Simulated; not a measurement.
```yaml
atoms:
  - { symbol: Si, position_ang: [-0.3928, -0.4547, -0.0941] }
  - { symbol: Cl, position_ang: [2.2957, 2.0244, 0.8784] }
  - { symbol: O, position_ang: [1.0034, -0.9478, 0.5983] }
  - { symbol: O, position_ang: [-1.6947, -0.2257, 0.8823] }
  - { symbol: O, position_ang: [-0.8170, -1.5744, -1.2189] }
  - { symbol: H, position_ang: [1.2762, 1.8088, 0.0667] }
  - { symbol: O, position_ang: [-0.0882, 1.0723, -0.7153] }
  - { symbol: H, position_ang: [1.5786, -0.2616, 0.9692] }
  - { symbol: H, position_ang: [-2.2047, -1.0110, 1.1029] }
  - { symbol: H, position_ang: [-0.0851, -2.0497, -1.6237] }
  - { symbol: H, position_ang: [-0.8714, 1.6193, -0.8459] }
```

Level of theory: RKS PBE0/def2-SVP.

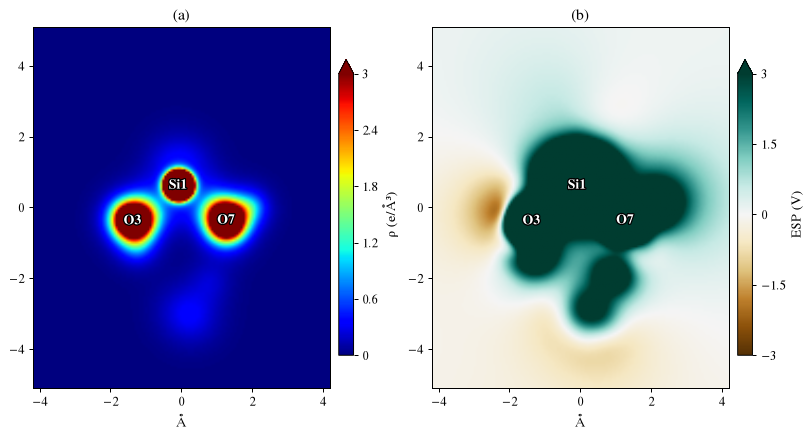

H₄O₄Si···HCl. (a) electron density; (b) molecular electrostatic potential on the plane of atoms O3, Si1 and O7.

> What does the map show?

The section cuts through Si and O sites. Si–O (1.63 Å): ρ is about 1.2 e/Å³ halfway. Si–O (1.68 Å): ρ at the midpoint is about 1.1 e/Å³. Outside the dense part of the complex the potential is most negative (−2.0 V) near O3.

Timing: the PBE0/def2-SVP relaxation behind this (11 atoms in its input) took 62 s on 2 threads of Intel Xeon 6975P-C (Granite Rapids), with a peak memory of 0.3 GiB. The command was `dft run input.yaml --threads 2 --pin off --max-ram 3072MiB --backend cpu --events-out ev --progress --plain --runs-dir out`. The host was shared, and the program was a development build.
